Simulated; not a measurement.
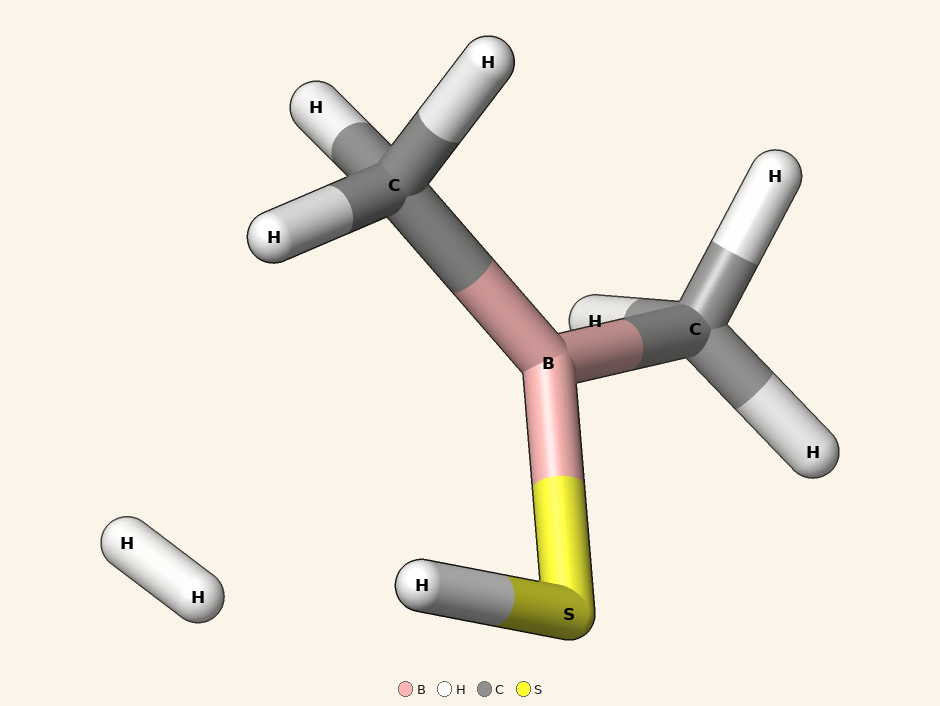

The geometry was computed by an optimisation with PBE0-D4/def2-TZVP. No frequency run is at hand to confirm it as a minimum. Method: RKS CAM-B3LYP-D4/def2-TZVPP.

**Give the dispersion correction at this level.**

−19.4 kJ/mol.

Cost: the CAM-B3LYP-D4/def2-TZVPP run behind this (13 atoms in its input) took 2.3 s of wall time on 4 threads of Arm Neoverse V2. The host was shared, so the time is rough. The program was a development build.
